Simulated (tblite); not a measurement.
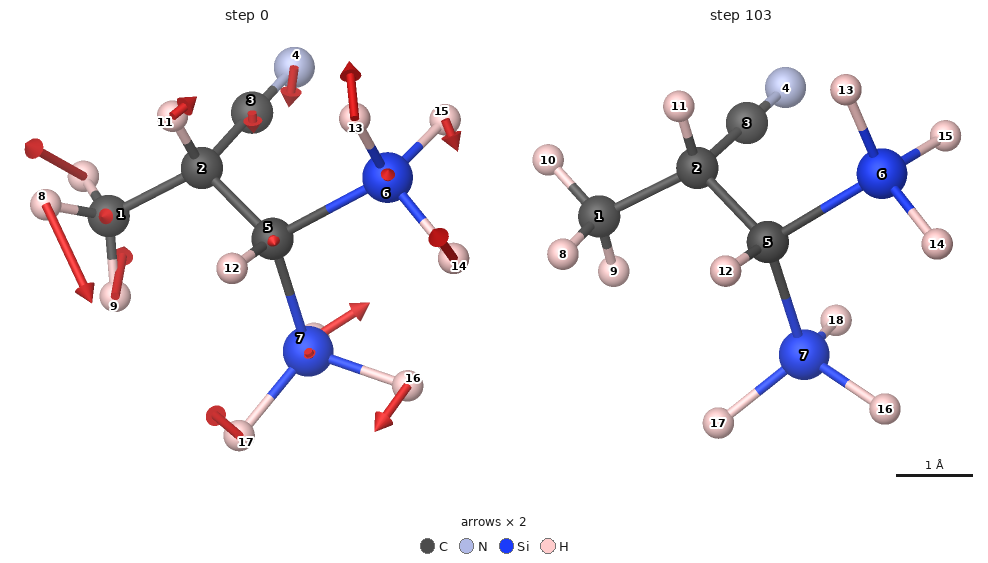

The structure of C₄H₁₁NSi₂ before (left) and after (right) a relaxation, at one scale. The red arrows give the displacements, 2 times their true length.

A ball-and-stick model, seen at a tilt.

All numbers below come from GFN2-xTB geometry optimisation, gas phase (tblite 0.8.0). 

Summarise the run.

Over 103 geometry steps the energy falls by 53.1 kJ/mol. The largest move after the best rigid fit is that of H10, 0.78 Å. Largest moves by element: H 0.78 Å, N 0.31 Å, C 0.16 Å, Si 0.09 Å. Some distances before and after: C5–Si7 1.850 → 1.911 Å, C2–C5 1.489 → 1.540 Å, C5–Si6 1.871 → 1.911 Å, C3–N4 1.183 → 1.144 Å. Bond angles that change, for instance: C5–Si7–H18 116.0° → 109.7°, C3–C2–H11 111.4° → 106.6°, C1–C2–H11 103.9° → 108.4°. Among other motions, groups turn about C1–C2 by about 45°. The run took 1.1 s on 1 thread of Intel(R) Xeon(R) Processor @ 2.70GHz, on a shared host.
